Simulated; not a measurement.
CH$_{5}$AlF$_{2}$OS: molecular dynamics (part 1 of 3)

System: CH$_{5}$AlF$_{2}$OS.
Method: UKS B3LYP/6-31G.

It belongs to a series of runs on one base structure; here: dynamics from the highest image of the converged band. Figures and captions count atoms from 1; the log counts them from 0 in places.

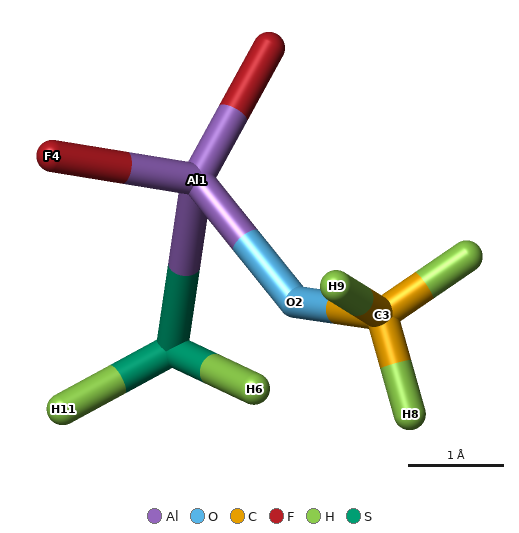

Fig. 1: The input geometry (stick view, seen at a tilt; atoms are numbered from 1 in the order of the input). Sticks mark near contacts. Bond lengths as drawn: Al–F 1.70 Å, Al–O 1.78 Å, Al–S 2.53 Å, C–H 1.09 to 1.10 Å, C–O 1.44 Å and H–S 1.38 to 1.47 Å.

Input file
```yaml
crystal:
  periodic: [false, false, false]
  atoms:
    - { symbol: Al, position_ang: [-0.113454, 0.872681, 1.042117] }
    - { symbol: O, position_ang: [-0.051448, -0.38827, -0.207388] }
    - { symbol: C, position_ang: [-0.857299, -1.5314, -0.564468] }
    - { symbol: F, position_ang: [-1.129242, 2.215007, 0.779791] }
    - { symbol: F, position_ang: [0.080643, 0.392558, 2.662908] }
    - { symbol: H, position_ang: [1.394612, 0.237793, -0.68087] }
    - { symbol: S, position_ang: [2.106751, 1.358503, -0.061384] }
    - { symbol: H, position_ang: [-0.489441, -1.92691, -1.514587] }
    - { symbol: H, position_ang: [-1.908399, -1.244819, -0.686542] }
    - { symbol: H, position_ang: [-0.781216, -2.312583, 0.20017] }
    - { symbol: H, position_ang: [1.748594, 2.327441, -0.969846] }
magnetization:
  spin_polarized: true
basis:
  gaussian: { orbitals: "6-31G" }
hamiltonian:
  xc: b3lyp
md:
  timestep: 0.5
  n_steps: 195
  ensemble: nve
  temperature: 100.0
  initial_velocities: maxwell_boltzmann
  seed: 11595
```

Machine: 2 threads of Intel Xeon @ 2.50GHz (Skylake/Cascade Lake), 16 GiB of memory available, shared host.

Launched with:
```bash
dft run input.yaml --threads 2 --pin off --max-ram 3072MiB --backend cpu --events-out ev --progress --plain --runs-dir out
```

Output
```
Engine: dft, x86_64-unknown-linux-gnu
Functional definition: B3LYP
  parameter a0 = 0.2
  parameter ax = 0.72
  parameter ac = 0.81
  exchange = (1 - a0 - ax)*slater_x + ax*b88_x + a0*exact_x
  correlation = (1 - ac)*vwn_rpa_c + ac*lyp_c
891 factors; integrals over basis functions are off by at most 1.6e-4 eV
mean field evaluation 1: about -26025.0884 eV, gradient 4.8e1 eV
mean field evaluation 2: about -26007.5844 eV, gradient 8.6e1 eV
mean field evaluation 4: about -26033.3686 eV, gradient 4.1e0 eV
mean field evaluation 8: about -26033.4220 eV, gradient 2.0e-2 eV
mean field -26033.42195204 eV, -956.7106106502 hartree, gradient 2.7e-5 eV, S^2 0.000000; 0 other end points of the search recorded, 0 dependent functions left out
the calculation of the forces begins
reference -26033.42223852 eV, -956.7106211783 hartree; 33, 33 occupied and 39, 39 virtual orbitals, 891 factors
md step     0: t =     0.00 fs  T =   100.0 K  F+E_penalty+E_count = -26033.42195204 eV  E_kin = 0.116334 eV  conserved = -26033.30561804 eV  (27 SCF iters)
these checks for a lower state are left out or cut short: starts, cluster_reference, orbital_swaps, neighbouring_geometries, increment
891 factors; integrals over basis functions are off by at most 1.6e-4 eV
mean field evaluation 16: about -26033.4243 eV, gradient 4.0e-1 eV
mean field -26033.41967423 eV, -956.7105269422 hartree, gradient 1.1e-5 eV, S^2 0.000000; 0 other end points of the search recorded, 0 dependent functions left out
the calculation of the forces begins
reference -26033.41996079 eV, -956.7105374730 hartree; 33, 33 occupied and 39, 39 virtual orbitals, 891 factors
md step     1: t =     0.50 fs  T =    98.1 K  F+E_penalty+E_count = -26033.41967423 eV  E_kin = 0.114070 eV  conserved = -26033.30560440 eV  (24 SCF iters)
[... from here on the SCF iterations and repeated set-up lines of each step are left out, up to the last step ...]
md step     2: t =     1.00 fs  T =    92.3 K  F+E_penalty+E_count = -26033.41291955 eV  E_kin = 0.107389 eV  conserved = -26033.30553048 eV  (25 SCF iters)
md step     3: t =     1.50 fs  T =    83.8 K  F+E_penalty+E_count = -26033.40290664 eV  E_kin = 0.097493 eV  conserved = -26033.30541321 eV  (25 SCF iters)
md step     4: t =     2.00 fs  T =    74.1 K  F+E_penalty+E_count = -26033.39151108 eV  E_kin = 0.086225 eV  conserved = -26033.30528655 eV  (25 SCF iters)
md step     5: t =     2.50 fs  T =    64.9 K  F+E_penalty+E_count = -26033.38074108 eV  E_kin = 0.075553 eV  conserved = -26033.30518787 eV  (24 SCF iters)
md step     6: t =     3.00 fs  T =    57.6 K  F+E_penalty+E_count = -26033.37215840 eV  E_kin = 0.067016 eV  conserved = -26033.30514286 eV  (25 SCF iters)
md step     7: t =     3.50 fs  T =    52.7 K  F+E_penalty+E_count = -26033.36648387 eV  E_kin = 0.061329 eV  conserved = -26033.30515453 eV  (25 SCF iters)
md step     8: t =     4.00 fs  T =    50.2 K  F+E_penalty+E_count = -26033.36354979 eV  E_kin = 0.058345 eV  conserved = -26033.30520429 eV  (24 SCF iters)
md step     9: t =     4.50 fs  T =    49.3 K  F+E_penalty+E_count = -26033.36258176 eV  E_kin = 0.057318 eV  conserved = -26033.30526362 eV  (23 SCF iters)
md step    10: t =     5.00 fs  T =    49.3 K  F+E_penalty+E_count = -26033.36263688 eV  E_kin = 0.057329 eV  conserved = -26033.30530822 eV  (24 SCF iters)
md step    11: t =     5.50 fs  T =    49.6 K  F+E_penalty+E_count = -26033.36298799 eV  E_kin = 0.057662 eV  conserved = -26033.30532573 eV  (25 SCF iters)
md step    12: t =     6.00 fs  T =    49.9 K  F+E_penalty+E_count = -26033.36332304 eV  E_kin = 0.058006 eV  conserved = -26033.30531692 eV  (25 SCF iters)
md step    13: t =     6.50 fs  T =    50.2 K  F+E_penalty+E_count = -26033.36373867 eV  E_kin = 0.058446 eV  conserved = -26033.30529230 eV  (25 SCF iters)
md step    14: t =     7.00 fs  T =    51.0 K  F+E_penalty+E_count = -26033.36458339 eV  E_kin = 0.059318 eV  conserved = -26033.30526574 eV  (24 SCF iters)
md step    15: t =     7.50 fs  T =    52.4 K  F+E_penalty+E_count = -26033.36623773 eV  E_kin = 0.060987 eV  conserved = -26033.30525033 eV  (25 SCF iters)
md step    16: t =     8.00 fs  T =    54.7 K  F+E_penalty+E_count = -26033.36890413 eV  E_kin = 0.063649 eV  conserved = -26033.30525526 eV  (25 SCF iters)
md step    17: t =     8.50 fs  T =    57.7 K  F+E_penalty+E_count = -26033.37246155 eV  E_kin = 0.067178 eV  conserved = -26033.30528358 eV  (26 SCF iters)
md step    18: t =     9.00 fs  T =    61.1 K  F+E_penalty+E_count = -26033.37642018 eV  E_kin = 0.071089 eV  conserved = -26033.30533122 eV  (26 SCF iters)
md step    19: t =     9.50 fs  T =    64.1 K  F+E_penalty+E_count = -26033.37999247 eV  E_kin = 0.074606 eV  conserved = -26033.30538691 eV  (25 SCF iters)
md step    20: t =    10.00 fs  T =    66.1 K  F+E_penalty+E_count = -26033.38227706 eV  E_kin = 0.076843 eV  conserved = -26033.30543405 eV  (26 SCF iters)
md step    21: t =    10.50 fs  T =    66.2 K  F+E_penalty+E_count = -26033.38252435 eV  E_kin = 0.077070 eV  conserved = -26033.30545416 eV  (28 SCF iters)
md step    22: t =    11.00 fs  T =    64.5 K  F+E_penalty+E_count = -26033.38042186 eV  E_kin = 0.074988 eV  conserved = -26033.30543426 eV  (26 SCF iters)
md step    23: t =    11.50 fs  T =    61.0 K  F+E_penalty+E_count = -26033.37629894 eV  E_kin = 0.070927 eV  conserved = -26033.30537176 eV  (25 SCF iters)
md step    24: t =    12.00 fs  T =    56.6 K  F+E_penalty+E_count = -26033.37115171 eV  E_kin = 0.065871 eV  conserved = -26033.30528047 eV  (25 SCF iters)
md step    25: t =    12.50 fs  T =    52.6 K  F+E_penalty+E_count = -26033.36641669 eV  E_kin = 0.061228 eV  conserved = -26033.30518863 eV  (25 SCF iters)
md step    26: t =    13.00 fs  T =    50.2 K  F+E_penalty+E_count = -26033.36352847 eV  E_kin = 0.058400 eV  conserved = -26033.30512882 eV  (25 SCF iters)
md step    27: t =    13.50 fs  T =    50.1 K  F+E_penalty+E_count = -26033.36341789 eV  E_kin = 0.058295 eV  conserved = -26033.30512317 eV  (24 SCF iters)
md step    28: t =    14.00 fs  T =    52.4 K  F+E_penalty+E_count = -26033.36617464 eV  E_kin = 0.061003 eV  conserved = -26033.30517173 eV  (24 SCF iters)
md step    29: t =    14.50 fs  T =    56.6 K  F+E_penalty+E_count = -26033.37104201 eV  E_kin = 0.065789 eV  conserved = -26033.30525345 eV  (25 SCF iters)
md step    30: t =    15.00 fs  T =    61.4 K  F+E_penalty+E_count = -26033.37674050 eV  E_kin = 0.071404 eV  conserved = -26033.30533629 eV  (25 SCF iters)
md step    31: t =    15.50 fs  T =    65.8 K  F+E_penalty+E_count = -26033.38195789 eV  E_kin = 0.076565 eV  conserved = -26033.30539282 eV  (25 SCF iters)
md step    32: t =    16.00 fs  T =    69.1 K  F+E_penalty+E_count = -26033.38577931 eV  E_kin = 0.080369 eV  conserved = -26033.30540984 eV  (25 SCF iters)
md step    33: t =    16.50 fs  T =    70.9 K  F+E_penalty+E_count = -26033.38790270 eV  E_kin = 0.082513 eV  conserved = -26033.30539008 eV  (25 SCF iters)
md step    34: t =    17.00 fs  T =    71.6 K  F+E_penalty+E_count = -26033.38860800 eV  E_kin = 0.083260 eV  conserved = -26033.30534769 eV  (25 SCF iters)
md step    35: t =    17.50 fs  T =    71.6 K  F+E_penalty+E_count = -26033.38854599 eV  E_kin = 0.083246 eV  conserved = -26033.30530021 eV  (25 SCF iters)
md step    36: t =    18.00 fs  T =    71.5 K  F+E_penalty+E_count = -26033.38845669 eV  E_kin = 0.083192 eV  conserved = -26033.30526443 eV  (25 SCF iters)
md step    37: t =    18.50 fs  T =    71.9 K  F+E_penalty+E_count = -26033.38890524 eV  E_kin = 0.083654 eV  conserved = -26033.30525128 eV  (25 SCF iters)
md step    38: t =    19.00 fs  T =    72.9 K  F+E_penalty+E_count = -26033.39010219 eV  E_kin = 0.084837 eV  conserved = -26033.30526492 eV  (24 SCF iters)
md step    39: t =    19.50 fs  T =    74.4 K  F+E_penalty+E_count = -26033.39183448 eV  E_kin = 0.086532 eV  conserved = -26033.30530251 eV  (24 SCF iters)
md step    40: t =    20.00 fs  T =    75.8 K  F+E_penalty+E_count = -26033.39351377 eV  E_kin = 0.088159 eV  conserved = -26033.30535436 eV  (24 SCF iters)
md step    41: t =    20.50 fs  T =    76.4 K  F+E_penalty+E_count = -26033.39433372 eV  E_kin = 0.088928 eV  conserved = -26033.30540536 eV  (25 SCF iters)
md step    42: t =    21.00 fs  T =    75.7 K  F+E_penalty+E_count = -26033.39351226 eV  E_kin = 0.088075 eV  conserved = -26033.30543767 eV  (25 SCF iters)
md step    43: t =    21.50 fs  T =    73.2 K  F+E_penalty+E_count = -26033.39057541 eV  E_kin = 0.085141 eV  conserved = -26033.30543473 eV  (25 SCF iters)
md step    44: t =    22.00 fs  T =    69.0 K  F+E_penalty+E_count = -26033.38561310 eV  E_kin = 0.080226 eV  conserved = -26033.30538740 eV  (28 SCF iters)
md step    45: t =    22.50 fs  T =    63.7 K  F+E_penalty+E_count = -26033.37941168 eV  E_kin = 0.074111 eV  conserved = -26033.30530022 eV  (25 SCF iters)
md step    46: t =    23.00 fs  T =    58.6 K  F+E_penalty+E_count = -26033.37337103 eV  E_kin = 0.068177 eV  conserved = -26033.30519390 eV  (25 SCF iters)
md step    47: t =    23.50 fs  T =    55.1 K  F+E_penalty+E_count = -26033.36917344 eV  E_kin = 0.064073 eV  conserved = -26033.30510048 eV  (24 SCF iters)
md step    48: t =    24.00 fs  T =    54.4 K  F+E_penalty+E_count = -26033.36828505 eV  E_kin = 0.063235 eV  conserved = -26033.30505021 eV  (25 SCF iters)
md step    49: t =    24.50 fs  T =    57.1 K  F+E_penalty+E_count = -26033.37148909 eV  E_kin = 0.066431 eV  conserved = -26033.30505776 eV  (25 SCF iters)
md step    50: t =    25.00 fs  T =    63.2 K  F+E_penalty+E_count = -26033.37867040 eV  E_kin = 0.073558 eV  conserved = -26033.30511268 eV  (24 SCF iters)
md step    51: t =    25.50 fs  T =    72.0 K  F+E_penalty+E_count = -26033.38897138 eV  E_kin = 0.083786 eV  conserved = -26033.30518576 eV  (30 SCF iters)
md step    52: t =    26.00 fs  T =    82.5 K  F+E_penalty+E_count = -26033.40123936 eV  E_kin = 0.095996 eV  conserved = -26033.30524302 eV  (30 SCF iters)
md step    53: t =    26.50 fs  T =    93.9 K  F+E_penalty+E_count = -26033.41455040 eV  E_kin = 0.109290 eV  conserved = -26033.30526087 eV  (30 SCF iters)
md step    54: t =    27.00 fs  T =   106.0 K  F+E_penalty+E_count = -26033.42858291 eV  E_kin = 0.123350 eV  conserved = -26033.30523333 eV  (30 SCF iters)
md step    55: t =    27.50 fs  T =   119.1 K  F+E_penalty+E_count = -26033.44372358 eV  E_kin = 0.138553 eV  conserved = -26033.30517078 eV  (30 SCF iters)
md step    56: t =    28.00 fs  T =   133.9 K  F+E_penalty+E_count = -26033.46091804 eV  E_kin = 0.155825 eV  conserved = -26033.30509319 eV  (30 SCF iters)
md step    57: t =    28.50 fs  T =   151.6 K  F+E_penalty+E_count = -26033.48136499 eV  E_kin = 0.176342 eV  conserved = -26033.30502328 eV  (30 SCF iters)
md step    58: t =    29.00 fs  T =   172.9 K  F+E_penalty+E_count = -26033.50616655 eV  E_kin = 0.201185 eV  conserved = -26033.30498150 eV  (30 SCF iters)
md step    59: t =    29.50 fs  T =   198.6 K  F+E_penalty+E_count = -26033.53601856 eV  E_kin = 0.231035 eV  conserved = -26033.30498326 eV  (30 SCF iters)
md step    60: t =    30.00 fs  T =   228.6 K  F+E_penalty+E_count = -26033.57097968 eV  E_kin = 0.265939 eV  conserved = -26033.30504035 eV  (30 SCF iters)
md step    61: t =    30.50 fs  T =   262.3 K  F+E_penalty+E_count = -26033.61030985 eV  E_kin = 0.305147 eV  conserved = -26033.30516292 eV  (30 SCF iters)
md step    62: t =    31.00 fs  T =   298.3 K  F+E_penalty+E_count = -26033.65234637 eV  E_kin = 0.346982 eV  conserved = -26033.30536457 eV  (28 SCF iters)
md step    63: t =    31.50 fs  T =   334.1 K  F+E_penalty+E_count = -26033.69437134 eV  E_kin = 0.388714 eV  conserved = -26033.30565700 eV  (29 SCF iters)
md step    64: t =    32.00 fs  T =   366.6 K  F+E_penalty+E_count = -26033.73250030 eV  E_kin = 0.426457 eV  conserved = -26033.30604358 eV  (27 SCF iters)
md step    65: t =    32.50 fs  T =   391.3 K  F+E_penalty+E_count = -26033.76172924 eV  E_kin = 0.455239 eV  conserved = -26033.30649037 eV  (28 SCF iters)
md step    66: t =    33.00 fs  T =   403.7 K  F+E_penalty+E_count = -26033.77654075 eV  E_kin = 0.469659 eV  conserved = -26033.30688130 eV  (29 SCF iters)
md step    67: t =    33.50 fs  T =   400.3 K  F+E_penalty+E_count = -26033.77265203 eV  E_kin = 0.465652 eV  conserved = -26033.30699977 eV  (28 SCF iters)
md step    68: t =    34.00 fs  T =   381.2 K  F+E_penalty+E_count = -26033.75006423 eV  E_kin = 0.443445 eV  conserved = -26033.30661894 eV  (28 SCF iters)
md step    69: t =    34.50 fs  T =   352.6 K  F+E_penalty+E_count = -26033.71594934 eV  E_kin = 0.410188 eV  conserved = -26033.30576115 eV  (28 SCF iters)
md step    70: t =    35.00 fs  T =   325.7 K  F+E_penalty+E_count = -26033.68377635 eV  E_kin = 0.378864 eV  conserved = -26033.30491188 eV  (28 SCF iters)
md step    71: t =    35.50 fs  T =   310.7 K  F+E_penalty+E_count = -26033.66613605 eV  E_kin = 0.361393 eV  conserved = -26033.30474331 eV  (29 SCF iters)
md step    72: t =    36.00 fs  T =   309.5 K  F+E_penalty+E_count = -26033.66544237 eV  E_kin = 0.360023 eV  conserved = -26033.30541960 eV  (29 SCF iters)
md step    73: t =    36.50 fs  T =   314.1 K  F+E_penalty+E_count = -26033.67181295 eV  E_kin = 0.365437 eV  conserved = -26033.30637585 eV  (29 SCF iters)
md step    74: t =    37.00 fs  T =   313.0 K  F+E_penalty+E_count = -26033.67101427 eV  E_kin = 0.364102 eV  conserved = -26033.30691221 eV  (30 SCF iters)
md step    75: t =    37.50 fs  T =   299.0 K  F+E_penalty+E_count = -26033.65457689 eV  E_kin = 0.347796 eV  conserved = -26033.30678124 eV  (30 SCF iters)
md step    76: t =    38.00 fs  T =   273.1 K  F+E_penalty+E_count = -26033.62384193 eV  E_kin = 0.317664 eV  conserved = -26033.30617754 eV  (29 SCF iters)
md step    77: t =    38.50 fs  T =   242.5 K  F+E_penalty+E_count = -26033.58751617 eV  E_kin = 0.282086 eV  conserved = -26033.30543037 eV  (30 SCF iters)
md step    78: t =    39.00 fs  T =   216.7 K  F+E_penalty+E_count = -26033.55688003 eV  E_kin = 0.252091 eV  conserved = -26033.30478944 eV  (30 SCF iters)
md step    79: t =    39.50 fs  T =   204.1 K  F+E_penalty+E_count = -26033.54186990 eV  E_kin = 0.237486 eV  conserved = -26033.30438369 eV  (23 SCF iters)
md step    80: t =    40.00 fs  T =   210.3 K  F+E_penalty+E_count = -26033.54888944 eV  E_kin = 0.244631 eV  conserved = -26033.30425837 eV  (23 SCF iters)
md step    81: t =    40.50 fs  T =   236.8 K  F+E_penalty+E_count = -26033.57994071 eV  E_kin = 0.275523 eV  conserved = -26033.30441747 eV  (24 SCF iters)
md step    82: t =    41.00 fs  T =   281.6 K  F+E_penalty+E_count = -26033.63248648 eV  E_kin = 0.327642 eV  conserved = -26033.30484441 eV  (25 SCF iters)
md step    83: t =    41.50 fs  T =   338.9 K  F+E_penalty+E_count = -26033.69974839 eV  E_kin = 0.394255 eV  conserved = -26033.30549318 eV  (29 SCF iters)
md step    84: t =    42.00 fs  T =   400.0 K  F+E_penalty+E_count = -26033.77155238 eV  E_kin = 0.465296 eV  conserved = -26033.30625631 eV  (27 SCF iters)
md step    85: t =    42.50 fs  T =   454.9 K  F+E_penalty+E_count = -26033.83616065 eV  E_kin = 0.529232 eV  conserved = -26033.30692891 eV  (29 SCF iters)
md step    86: t =    43.00 fs  T =   495.4 K  F+E_penalty+E_count = -26033.88352552 eV  E_kin = 0.576303 eV  conserved = -26033.30722218 eV  (30 SCF iters)
md step    87: t =    43.50 fs  T =   518.1 K  F+E_penalty+E_count = -26033.90958319 eV  E_kin = 0.602677 eV  conserved = -26033.30690646 eV  (29 SCF iters)
md step    88: t =    44.00 fs  T =   527.2 K  F+E_penalty+E_count = -26033.91934362 eV  E_kin = 0.613264 eV  conserved = -26033.30608000 eV  (29 SCF iters)
md step    89: t =    44.50 fs  T =   532.8 K  F+E_penalty+E_count = -26033.92506112 eV  E_kin = 0.619772 eV  conserved = -26033.30528907 eV  (30 SCF iters)
md step    90: t =    45.00 fs  T =   544.2 K  F+E_penalty+E_count = -26033.93821486 eV  E_kin = 0.633058 eV  conserved = -26033.30515676 eV  (30 SCF iters)
md step    91: t =    45.50 fs  T =   563.0 K  F+E_penalty+E_count = -26033.96072495 eV  E_kin = 0.654955 eV  conserved = -26033.30576958 eV  (29 SCF iters)
md step    92: t =    46.00 fs  T =   582.0 K  F+E_penalty+E_count = -26033.98366858 eV  E_kin = 0.677061 eV  conserved = -26033.30660808 eV  (29 SCF iters)
md step    93: t =    46.50 fs  T =   590.8 K  F+E_penalty+E_count = -26033.99443994 eV  E_kin = 0.687332 eV  conserved = -26033.30710750 eV  (29 SCF iters)
md step    94: t =    47.00 fs  T =   582.7 K  F+E_penalty+E_count = -26033.98491084 eV  E_kin = 0.677823 eV  conserved = -26033.30708760 eV  (28 SCF iters)
md step    95: t =    47.50 fs  T =   556.8 K  F+E_penalty+E_count = -26033.95445435 eV  E_kin = 0.647757 eV  conserved = -26033.30669783 eV  (28 SCF iters)
md step    96: t =    48.00 fs  T =   517.5 K  F+E_penalty+E_count = -26033.90816473 eV  E_kin = 0.601996 eV  conserved = -26033.30616840 eV  (29 SCF iters)
md step    97: t =    48.50 fs  T =   471.0 K  F+E_penalty+E_count = -26033.85359837 eV  E_kin = 0.547935 eV  conserved = -26033.30566378 eV  (30 SCF iters)
md step    98: t =    49.00 fs  T =   423.8 K  F+E_penalty+E_count = -26033.79826364 eV  E_kin = 0.493003 eV  conserved = -26033.30526037 eV  (30 SCF iters)
md step    99: t =    49.50 fs  T =   381.1 K  F+E_penalty+E_count = -26033.74834255 eV  E_kin = 0.443367 eV  conserved = -26033.30497569 eV  (30 SCF iters)
md step   100: t =    50.00 fs  T =   346.8 K  F+E_penalty+E_count = -26033.70830139 eV  E_kin = 0.403502 eV  conserved = -26033.30479889 eV  (29 SCF iters)
md step   101: t =    50.50 fs  T =   323.4 K  F+E_penalty+E_count = -26033.68096202 eV  E_kin = 0.376250 eV  conserved = -26033.30471171 eV  (25 SCF iters)
md step   102: t =    51.00 fs  T =   312.1 K  F+E_penalty+E_count = -26033.66773785 eV  E_kin = 0.363041 eV  conserved = -26033.30469706 eV  (25 SCF iters)
md step   103: t =    51.50 fs  T =   313.0 K  F+E_penalty+E_count = -26033.66887293 eV  E_kin = 0.364126 eV  conserved = -26033.30474673 eV  (28 SCF iters)
```

Run time: the B3LYP/6-31G dynamics run behind this (11 atoms in its input) took 14 min on 2 threads of Intel Xeon Platinum 8259CL (Skylake/Cascade Lake). The machine was shared, and the program was a development build.
